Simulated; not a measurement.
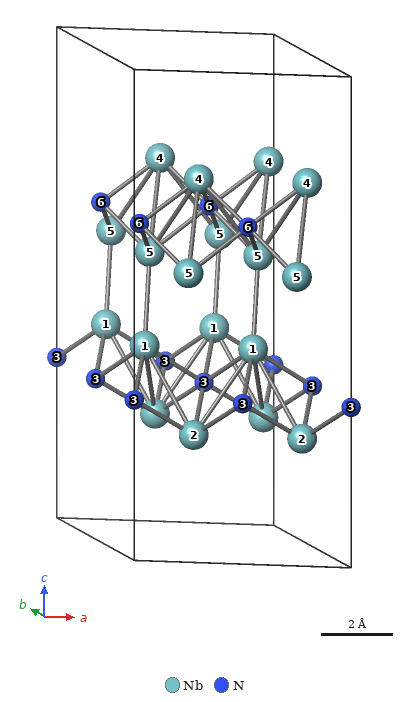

Figure 1. The input geometry (ball-and-stick view of the 2 × 2 repeat of the cell, with the vacuum cut short, seen slightly off an axis; atoms are numbered from 1 in the order of the input). An atom can appear more than once, as a periodic image.

**Run report: Nb2N, geometry relaxation (part 1 of 2)**

System: Nb2N (slab, 6 atoms in the cell).
Method: DFT PBE+D3(BJ), scalar-relativistic, plane waves, PAW, PAW set soft_1, no spin polarisation.

The input holds or restrains some coordinates. Forces given for the steps count only the free coordinates. Figures and captions count atoms from 1; the log counts them from 0 in places.

### Input
```yaml
crystal:
  lattice:
    - [3.1149508112, 0.0, 0.0]
    - [-1.5574754056, 2.6976265341, 0.0]
    - [0.0, 0.0, 22.0289403343]
  atoms:
    - { symbol: Nb, position: [0.3333333333, 0.6666666667, 0.3109341929] }
    - { symbol: Nb, position: [0.6666666667, 0.3333333333, 0.2042767347] }
    - { symbol: "N", position: [0.0, 0.0, 0.2564100485] }
    - { symbol: Nb, position: [0.8333333333, 0.6666666667, 0.5321896907] }
    - { symbol: Nb, position: [0.5, 1.0, 0.4255363723] }
    - { symbol: "N", position: [1.1666666667, 1.3333333333, 0.4800584196] }
basis:
  ecutwfc: 420
kpoints:
  mp_grid: { grid: [12, 12, 1] }
hamiltonian:
  xc: pbe
  pseudopotentials: { kind: paw, paw: { folder: soft_1 } }
  dispersion: d3bj
scf:
  occupations: { method: gaussian, width: 0.1 }
output:
  forces: true
  eigenvalues: true
  write_density: true
  write_potential: true
  elf: true
  volumetric_format: npy
relax:
  adjacent_minimum: "off"
  f_tol: 0.003
  max_steps: 20
  constraints: [{ site: 1 }, { sites: [0, 2, 3, 4, 5], fix: xy }]
efield:
  axis: 3
  dipole_correction: true
  ramp_width: 0.04
```

Run as:
```bash
dft run input.yaml --threads 1 --pin off --max-ram 3072MiB --backend cpu --events-out ev --progress --plain --runs-dir out
```

### What the program printed
```
Engine: dft, x86_64-unknown-linux-gnu
Pseudopotentials: kind: paw
Pseudopotential: Nb, paw, valence charge 13, recommended cutoff 420 eV (normal), [file]
Pseudopotential: N, paw, valence charge 5, recommended cutoff 420 eV (normal), [file]
Functional definition: PBE
  parameter kappa = 0.804
  parameter beta = 0.06672455060314922
  exchange = pbe_x(kappa = kappa, mu = beta*pi^2/3)
  correlation = pbe_c(beta = beta)
Crystal: 6 atoms, lattice volume = 185.109 Å³
Basis set: ecut = 420 eV, 3577 PW (Γ), exchange–correlation on 48×48×300 points (8 copies of the dense FFT grid, shifted against one another)
Bands: 38, of which v1, the nominal top of the filled ones, is band 31 counted from 1 (30 counted from 0)
Symmetry: 2 space group operations
Space group: Cm (ITA 8), of the structure as read, at distance tolerance 5.7e-5 Å
k-points: 43 of 144 (time reversal used)
Non-local potential: Nb, projectors of the file, l = 0: 3, l = 1: 2, l = 2: 2, l = 3: 1
Non-local potential: N, projectors of the file, l = 0: 2, l = 1: 2, l = 2: 1
PAW form: soft (Blöchl's): semilocal exchange-correlation on the pseudo side does not see the compensation charge
PAW one-centre angular grid: Nb, 590 points (default); XC on 64 Gauss nodes
PAW one-centre angular grid: N, 110 points (default); XC on 64 Gauss nodes
Initial density: superposition of atomic densities (neutral atoms: chi_scale 0, normalization atom)
Initial wavefunctions: pseudopotential atomic-orbital guess
Functional: x = pbe(κ = 0.804, μ = 0.2195149727645171), c = pbe(β = 0.06672455060314922)
SCF iter   1: F=—  HF=-18989.561959 eV  |F-HF|=—  |Δ(HF+E_count)|=         —  Δρ=1.09e-1  dr2=4.78e1  ethr=3.10e-3  p=0.000 e·Å  D=4.32e-7 V/Å  ΔV_dip=-0.00 eV  dr2_dipole=1.77e-2  V_vac-E_F(+/−)=5.88/5.88 eV  ⟨swp⟩=8.0  Hψ=8210  notcnv=0
efield: sawtooth ramp at fractional position 0.8482 (placed from the atoms, in the widest stretch of the axis that holds none; the zero of the levels goes with the place), width 0.0400; the density the first Hamiltonian is built on has a dipole p = 0.000 e·Å; the dipole correction subtracts the counter field D = 4.32e-7 V/Å, which shifts the + side's vacuum level by -0.00 eV against the − side's; the planar-averaged density in the ramp window peaks in size at 3.7e-6 e/Å³
preconditioner: auto → LDOS  [metal: Δε(μ)=0.006 eV  Ē_g=8.525 eV  σ=0.100 eV  W_gap=0.03  n_scr=14 (ndim 8)  ℏωp=14.9 eV  f_vac=0.485  D(μ)=6.67/eV (n_scr^D=58)  β→1.0]
SCF iter   2: F=—  HF=-18981.098583 eV  |F-HF|=—  |Δ(HF+E_count)|=    8.46e0  Δρ=3.78e-2  dr2=2.33e0  ethr=3.10e-3  p=-0.000 e·Å  D=-4.32e-4 V/Å  ΔV_dip=0.01 eV  dr2_dipole=1.80e-1  V_vac-E_F(+/−)=4.99/4.98 eV  ⟨swp⟩=4.4  Hψ=4579  notcnv=0  defer=48
SCF iter   3: F=—  HF=-18981.380877 eV  |F-HF|=—  |Δ(HF+E_count)|=   2.82e-1  Δρ=1.30e-2  dr2=4.59e-1  ethr=3.10e-3  p=-0.004 e·Å  D=-3.64e-3 V/Å  ΔV_dip=0.08 eV  dr2_dipole=3.56e-3  V_vac-E_F(+/−)=4.70/4.62 eV  ⟨swp⟩=3.0  Hψ=3389  notcnv=0  defer=53
SCF iter   4: F=—  HF=-18981.278876 eV  |F-HF|=—  |Δ(HF+E_count)|=   1.02e-1  Δρ=2.73e-3  dr2=1.82e-2  ethr=7.40e-4  p=-0.000 e·Å  D=-6.92e-5 V/Å  ΔV_dip=0.00 eV  dr2_dipole=1.08e-3  V_vac-E_F(+/−)=4.75/4.75 eV  ⟨swp⟩=3.5  Hψ=3760  notcnv=0  defer=57
SCF iter   5: F=—  HF=-18981.279220 eV  |F-HF|=—  |Δ(HF+E_count)|=   3.44e-4  Δρ=1.27e-3  dr2=4.28e-3  ethr=2.93e-5  p=-0.001 e·Å  D=-1.15e-3 V/Å  ΔV_dip=0.03 eV  dr2_dipole=2.31e-5  V_vac-E_F(+/−)=4.76/4.74 eV  ⟨swp⟩=2.4  Hψ=3021  notcnv=0  defer=57
SCF iter   6: F=—  HF=-18981.278986 eV  |F-HF|=—  |Δ(HF+E_count)|=   2.34e-4  Δρ=3.41e-4  dr2=2.25e-4  ethr=6.91e-6  p=-0.001 e·Å  D=-1.14e-3 V/Å  ΔV_dip=0.03 eV  dr2_dipole=1.08e-5  V_vac-E_F(+/−)=4.75/4.73 eV  ⟨swp⟩=2.4  Hψ=2681  notcnv=0  defer=57
SCF iter   7: F=—  HF=-18981.278881 eV  |F-HF|=—  |Δ(HF+E_count)|=   1.04e-4  Δρ=1.22e-4  dr2=2.92e-5  ethr=3.62e-7  p=-0.001 e·Å  D=-1.10e-3 V/Å  ΔV_dip=0.02 eV  dr2_dipole=1.85e-9  V_vac-E_F(+/−)=4.75/4.72 eV  ⟨swp⟩=3.0  Hψ=3251  notcnv=0  defer=57
SCF iter   8: F=—  HF=-18981.278888 eV  |F-HF|=—  |Δ(HF+E_count)|=   6.66e-6  Δρ=2.81e-5  dr2=2.09e-6  ethr=4.70e-8  p=-0.001 e·Å  D=-1.13e-3 V/Å  ΔV_dip=0.02 eV  dr2_dipole=1.14e-7  V_vac-E_F(+/−)=4.75/4.72 eV  ⟨swp⟩=2.6  Hψ=2648  notcnv=0  defer=57
SCF iter   9: F=—  HF=-18981.278890 eV  |F-HF|=—  |Δ(HF+E_count)|=   1.41e-6  Δρ=1.02e-5  dr2=3.14e-7  ethr=3.63e-10  p=-0.001 e·Å  D=-1.14e-3 V/Å  ΔV_dip=0.03 eV  dr2_dipole=3.23e-8  V_vac-E_F(+/−)=4.74/4.72 eV  ⟨swp⟩=22.7  Hψ=17128  notcnv=0
SCF iter  10: F=-18981.278890 eV  HF=-18981.278890 eV  |F-HF|=3.27e-9  |Δ(HF+E_count)|=   1.41e-7  Δρ=2.57e-6  dr2=2.29e-8  ethr=3.63e-10  p=-0.001 e·Å  D=-1.14e-3 V/Å  ΔV_dip=0.03 eV  dr2_dipole=6.48e-11  V_vac-E_F(+/−)=4.74/4.72 eV  ⟨swp⟩=11.7  Hψ=12486  notcnv=0
SCF 1 converged in 10 iterations: F = -18981.278890 eV  dr2 = 2.29e-8
  greatest PAW one-centre occupation: 0.998 electrons in one spin orbital (limit 2), on the Nb atom at site 0 (counted from 0), in its partial waves of l = 0
relax step   1: F+E_penalty+E_count = -18981.27888969 eV  Δ(F+E_penalty+E_count) = +0.000e0 eV  max|allowed force component| = 3.804e-1 eV/Å  Δτ_max = 0.0000 Å  (10 SCF iters, dr2 threshold 2.25e-7 eV, accepted)
Initial density: handed on by an earlier stage of this run
Initial wavefunctions: those handed on with the density
iter 1 solved again at ethr=9.79e-4 eV; its pass at ethr=3.10e-3 eV (dr2=6.07e-1 eV) is discarded
SCF iter   1: F=—  HF=-18981.306286 eV  |F-HF|=—  |Δ(HF+E_count)|=         —  Δρ=8.22e-3  dr2=6.29e-1  ethr=9.79e-4  p=-0.001 e·Å  D=-1.14e-3 V/Å  ΔV_dip=0.03 eV  dr2_dipole=3.62e-2  V_vac-E_F(+/−)=4.73/4.70 eV  ⟨swp⟩=1.4  Hψ=5761  notcnv=0  defer=57
efield: sawtooth ramp at fractional position 0.8482 (handed on by an earlier solve), width 0.0400; the density the first Hamiltonian is built on has a dipole p = -0.001 e·Å; the dipole correction subtracts the counter field D = -1.14e-3 V/Å, which shifts the + side's vacuum level by +0.03 eV against the − side's; the planar-averaged density in the ramp window peaks in size at 3.8e-6 e/Å³
preconditioner: auto → LDOS  [metal: Δε(μ)=0.011 eV  Ē_g=6.854 eV  σ=0.100 eV  W_gap=0.06  n_scr=14 (ndim 8)  ℏωp=14.9 eV  f_vac=0.483  D(μ)=3.79/eV (n_scr^D=12)  β→1.0]
SCF iter   2: F=—  HF=-18981.280952 eV  |F-HF|=—  |Δ(HF+E_count)|=   2.53e-2  Δρ=3.70e-3  dr2=8.72e-2  ethr=9.79e-4  p=-0.000 e·Å  D=-7.39e-5 V/Å  ΔV_dip=0.00 eV  dr2_dipole=4.38e-3  V_vac-E_F(+/−)=4.71/4.71 eV  ⟨swp⟩=3.1  Hψ=2414  notcnv=0  defer=57
SCF iter   3: F=—  HF=-18981.270719 eV  |F-HF|=—  |Δ(HF+E_count)|=   1.02e-2  Δρ=1.27e-3  dr2=1.34e-2  ethr=1.41e-4  p=-0.002 e·Å  D=-1.47e-3 V/Å  ΔV_dip=0.03 eV  dr2_dipole=2.09e-3  V_vac-E_F(+/−)=4.76/4.72 eV  ⟨swp⟩=3.1  Hψ=3227  notcnv=0  defer=57
SCF iter   4: F=—  HF=-18981.269951 eV  |F-HF|=—  |Δ(HF+E_count)|=   7.69e-4  Δρ=2.92e-4  dr2=6.93e-4  ethr=2.16e-5  p=-0.002 e·Å  D=-1.52e-3 V/Å  ΔV_dip=0.03 eV  dr2_dipole=1.24e-4  V_vac-E_F(+/−)=4.75/4.72 eV  ⟨swp⟩=1.7  Hψ=1969  notcnv=0  defer=58
SCF iter   5: F=—  HF=-18981.269806 eV  |F-HF|=—  |Δ(HF+E_count)|=   1.44e-4  Δρ=8.79e-5  dr2=1.96e-5  ethr=1.12e-6  p=-0.001 e·Å  D=-1.29e-3 V/Å  ΔV_dip=0.03 eV  dr2_dipole=5.49e-7  V_vac-E_F(+/−)=4.75/4.72 eV  ⟨swp⟩=2.2  Hψ=2412  notcnv=0  defer=59
iter 6 did not close the SCF: its close was put off until two iterations running show no level that it waits for move by more than its bar (scf_convergence_deferred on its scf_iter line)
SCF iter   6: F=-18981.269814 eV  HF=-18981.269812 eV  |F-HF|=1.85e-6  |Δ(HF+E_count)|=   5.72e-6  Δρ=3.32e-5  dr2=1.81e-6  ethr=1.46e-8  p=-0.001 e·Å  D=-1.21e-3 V/Å  ΔV_dip=0.03 eV  dr2_dipole=1.09e-8  V_vac-E_F(+/−)=4.74/4.72 eV  ⟨swp⟩=21.8  Hψ=19202  notcnv=0
iter 7 did not close the SCF: its close was put off until two iterations running show no level that it waits for move by more than its bar (scf_convergence_deferred on its scf_iter line)
SCF iter   7: F=-18981.269814 eV  HF=-18981.269815 eV  |F-HF|=2.45e-7  |Δ(HF+E_count)|=   2.58e-6  Δρ=1.41e-5  dr2=4.60e-7  ethr=2.92e-9  p=-0.001 e·Å  D=-1.13e-3 V/Å  ΔV_dip=0.02 eV  dr2_dipole=3.13e-8  V_vac-E_F(+/−)=4.74/4.72 eV  ⟨swp⟩=11.5  Hψ=15118  notcnv=0
SCF iter   8: F=-18981.269815 eV  HF=-18981.269815 eV  |F-HF|=4.58e-8  |Δ(HF+E_count)|=   2.55e-8  Δρ=4.26e-6  dr2=8.20e-8  ethr=7.41e-10  p=-0.001 e·Å  D=-1.10e-3 V/Å  ΔV_dip=0.02 eV  dr2_dipole=3.05e-9  V_vac-E_F(+/−)=4.74/4.72 eV  ⟨swp⟩=9.6  Hψ=13782  notcnv=0
SCF 2 converged in 8 iterations: F = -18981.269815 eV  dr2 = 8.20e-8
relax step   2: F+E_penalty+E_count = -18981.26981451 eV  Δ(F+E_penalty+E_count) = +9.075e-3 eV  max|allowed force component| = 3.388e-1 eV/Å  Δτ_max = 0.0894 Å  (8 SCF iters, dr2 threshold 9.04e-6 eV, rejected (line search))
iter 1 solved again at ethr=8.33e-4 eV; its pass at ethr=3.10e-3 eV (dr2=5.16e-1 eV) is discarded
SCF iter   1: F=—  HF=-18981.308671 eV  |F-HF|=—  |Δ(HF+E_count)|=         —  Δρ=6.60e-3  dr2=4.67e-1  ethr=8.33e-4  p=-0.001 e·Å  D=-1.10e-3 V/Å  ΔV_dip=0.02 eV  dr2_dipole=8.82e-2  V_vac-E_F(+/−)=4.75/4.72 eV  ⟨swp⟩=1.3  Hψ=5590  notcnv=0  defer=56
efield: sawtooth ramp at fractional position 0.8482 (handed on by an earlier solve), width 0.0400; the density the first Hamiltonian is built on has a dipole p = -0.001 e·Å; the dipole correction subtracts the counter field D = -1.10e-3 V/Å, which shifts the + side's vacuum level by +0.02 eV against the − side's; the planar-averaged density in the ramp window peaks in size at 2.7e-6 e/Å³
preconditioner: auto → LDOS  [metal: Δε(μ)=0.020 eV  Ē_g=6.878 eV  σ=0.100 eV  W_gap=0.11  n_scr=14 (ndim 8)  ℏωp=14.9 eV  f_vac=0.487  D(μ)=4.57/eV (n_scr^D=14)  β→1.0]
SCF iter   2: F=—  HF=-18981.291127 eV  |F-HF|=—  |Δ(HF+E_count)|=   1.75e-2  Δρ=2.76e-3  dr2=4.25e-2  ethr=7.54e-4  p=-0.002 e·Å  D=-2.25e-3 V/Å  ΔV_dip=0.05 eV  dr2_dipole=9.21e-3  V_vac-E_F(+/−)=4.77/4.73 eV  ⟨swp⟩=2.7  Hψ=2301  notcnv=0  defer=56
SCF iter   3: F=—  HF=-18981.286283 eV  |F-HF|=—  |Δ(HF+E_count)|=   4.84e-3  Δρ=1.30e-3  dr2=9.06e-3  ethr=6.85e-5  p=0.000 e·Å  D=4.23e-5 V/Å  ΔV_dip=-0.00 eV  dr2_dipole=1.66e-4  V_vac-E_F(+/−)=4.72/4.72 eV  ⟨swp⟩=3.5  Hψ=3616  notcnv=0  defer=56
SCF iter   4: F=—  HF=-18981.285290 eV  |F-HF|=—  |Δ(HF+E_count)|=   9.93e-4  Δρ=4.66e-4  dr2=1.55e-3  ethr=1.46e-5  p=-0.000 e·Å  D=-4.56e-4 V/Å  ΔV_dip=0.01 eV  dr2_dipole=3.36e-5  V_vac-E_F(+/−)=4.73/4.72 eV  ⟨swp⟩=2.0  Hψ=2132  notcnv=0  defer=56
SCF iter   5: F=—  HF=-18981.285173 eV  |F-HF|=—  |Δ(HF+E_count)|=   1.17e-4  Δρ=1.19e-4  dr2=1.17e-4  ethr=2.50e-6  p=-0.001 e·Å  D=-8.46e-4 V/Å  ΔV_dip=0.02 eV  dr2_dipole=6.95e-6  V_vac-E_F(+/−)=4.74/4.72 eV  ⟨swp⟩=2.3  Hψ=2103  notcnv=0  defer=56
SCF iter   6: F=—  HF=-18981.285164 eV  |F-HF|=—  |Δ(HF+E_count)|=   9.65e-6  Δρ=3.00e-5  dr2=5.79e-6  ethr=1.88e-7  p=-0.001 e·Å  D=-9.98e-4 V/Å  ΔV_dip=0.02 eV  dr2_dipole=7.79e-7  V_vac-E_F(+/−)=4.74/4.72 eV  ⟨swp⟩=2.1  Hψ=2298  notcnv=0  defer=56
SCF iter   7: F=—  HF=-18981.285015 eV  |F-HF|=—  |Δ(HF+E_count)|=   1.48e-4  Δρ=1.19e-5  dr2=3.46e-7  ethr=9.33e-9  p=-0.001 e·Å  D=-1.09e-3 V/Å  ΔV_dip=0.02 eV  dr2_dipole=1.75e-8  V_vac-E_F(+/−)=4.74/4.72 eV  ⟨swp⟩=2.0  Hψ=2278  notcnv=0  defer=59
iter 8 did not close the SCF: its close was put off until two iterations running show no level that it waits for move by more than its bar (scf_convergence_deferred on its scf_iter line)
SCF iter   8: F=-18981.285015 eV  HF=-18981.285015 eV  |F-HF|=3.46e-9  |Δ(HF+E_count)|=   6.87e-8  Δρ=3.94e-6  dr2=4.68e-8  ethr=1.61e-10  p=-0.001 e·Å  D=-1.13e-3 V/Å  ΔV_dip=0.02 eV  dr2_dipole=2.09e-9  V_vac-E_F(+/−)=4.74/4.72 eV  ⟨swp⟩=19.4  Hψ=15745  notcnv=0
iter 9 did not close the SCF: its close was put off until two iterations running show no level that it waits for move by more than its bar (scf_convergence_deferred on its scf_iter line)
SCF iter   9: F=-18981.285015 eV  HF=-18981.285015 eV  |F-HF|=2.36e-9  |Δ(HF+E_count)|=   1.84e-8  Δρ=1.32e-6  dr2=8.43e-9  ethr=7.54e-11  p=-0.001 e·Å  D=-1.15e-3 V/Å  ΔV_dip=0.03 eV  dr2_dipole=2.90e-10  V_vac-E_F(+/−)=4.74/4.72 eV  ⟨swp⟩=8.8  Hψ=12553  notcnv=0
SCF iter  10: F=-18981.285015 eV  HF=-18981.285015 eV  |F-HF|=3.27e-11  |Δ(HF+E_count)|=   2.66e-9  Δρ=4.93e-7  dr2=5.25e-10  ethr=1.36e-11  p=-0.001 e·Å  D=-1.16e-3 V/Å  ΔV_dip=0.03 eV  dr2_dipole=5.70e-13  V_vac-E_F(+/−)=4.74/4.72 eV  ⟨swp⟩=7.7  Hψ=11672  notcnv=0
SCF 3 converged in 10 iterations: F = -18981.285015 eV  dr2 = 5.25e-10
relax step   3: F+E_penalty+E_count = -18981.28501537 eV  Δ(F+E_penalty+E_count) = -6.126e-3 eV  max|allowed force component| = 4.069e-2 eV/Å  Δτ_max = 0.0184 Å  (10 SCF iters, accepted)
SCF iter   1: F=—  HF=-18981.285331 eV  |F-HF|=—  |Δ(HF+E_count)|=         —  Δρ=4.29e-4  dr2=2.13e-3  ethr=2.94e-5  p=-0.001 e·Å  D=-1.16e-3 V/Å  ΔV_dip=0.03 eV  dr2_dipole=5.01e-4  V_vac-E_F(+/−)=4.74/4.72 eV  ⟨swp⟩=2.0  Hψ=2500  notcnv=0
efield: sawtooth ramp at fractional position 0.8482 (handed on by an earlier solve), width 0.0400; the density the first Hamiltonian is built on has a dipole p = -0.001 e·Å; the dipole correction subtracts the counter field D = -1.16e-3 V/Å, which shifts the + side's vacuum level by +0.03 eV against the − side's; the planar-averaged density in the ramp window peaks in size at 2.1e-6 e/Å³
preconditioner: auto → LDOS  [metal: Δε(μ)=0.002 eV  Ē_g=6.867 eV  σ=0.100 eV  W_gap=0.01  n_scr=14 (ndim 8)  ℏωp=14.9 eV  f_vac=0.488  D(μ)=4.27/eV (n_scr^D=14)  β→1.0]
SCF iter   2: F=—  HF=-18981.285268 eV  |F-HF|=—  |Δ(HF+E_count)|=   6.36e-5  Δρ=1.41e-4  dr2=9.52e-5  ethr=3.43e-6  p=-0.001 e·Å  D=-1.03e-3 V/Å  ΔV_dip=0.02 eV  dr2_dipole=2.41e-5  V_vac-E_F(+/−)=4.74/4.72 eV  ⟨swp⟩=1.4  Hψ=2011  notcnv=0
SCF iter   3: F=—  HF=-18981.285106 eV  |F-HF|=—  |Δ(HF+E_count)|=   1.62e-4  Δρ=8.12e-5  dr2=2.49e-5  ethr=1.54e-7  p=-0.001 e·Å  D=-1.21e-3 V/Å  ΔV_dip=0.03 eV  dr2_dipole=2.52e-7  V_vac-E_F(+/−)=4.75/4.72 eV  ⟨swp⟩=3.0  Hψ=2962  notcnv=0
SCF iter   4: F=—  HF=-18981.285102 eV  |F-HF|=—  |Δ(HF+E_count)|=   3.54e-6  Δρ=1.06e-5  dr2=3.71e-7  ethr=4.01e-8  p=-0.001 e·Å  D=-1.14e-3 V/Å  ΔV_dip=0.03 eV  dr2_dipole=5.28e-8  V_vac-E_F(+/−)=4.74/4.72 eV  ⟨swp⟩=2.6  Hψ=2820  notcnv=0
SCF iter   5: F=-18981.285102 eV  HF=-18981.285102 eV  |F-HF|=5.74e-9  |Δ(HF+E_count)|=   1.17e-7  Δρ=5.08e-6  dr2=4.99e-8  ethr=1.67e-10  p=-0.001 e·Å  D=-1.13e-3 V/Å  ΔV_dip=0.02 eV  dr2_dipole=2.59e-10  V_vac-E_F(+/−)=4.74/4.72 eV  ⟨swp⟩=16.7  Hψ=15213  notcnv=0
SCF 4 converged in 5 iterations: F = -18981.285102 eV  dr2 = 4.99e-8
relax step   4: F+E_penalty+E_count = -18981.28510232 eV  Δ(F+E_penalty+E_count) = -8.694e-5 eV  max|allowed force component| = 3.570e-3 eV/Å  Δτ_max = 0.0055 Å  (5 SCF iters, dr2 threshold 1.03e-7 eV, accepted)
```

Timing: a run of the PBE+D3(BJ) relaxation behind this (6 atoms in its input) took 1.9 min on one thread of Intel Xeon Platinum 8488C (Sapphire Rapids), with a peak memory of 0.58 GiB. The host was shared, so the time is rough. The program was a development build.
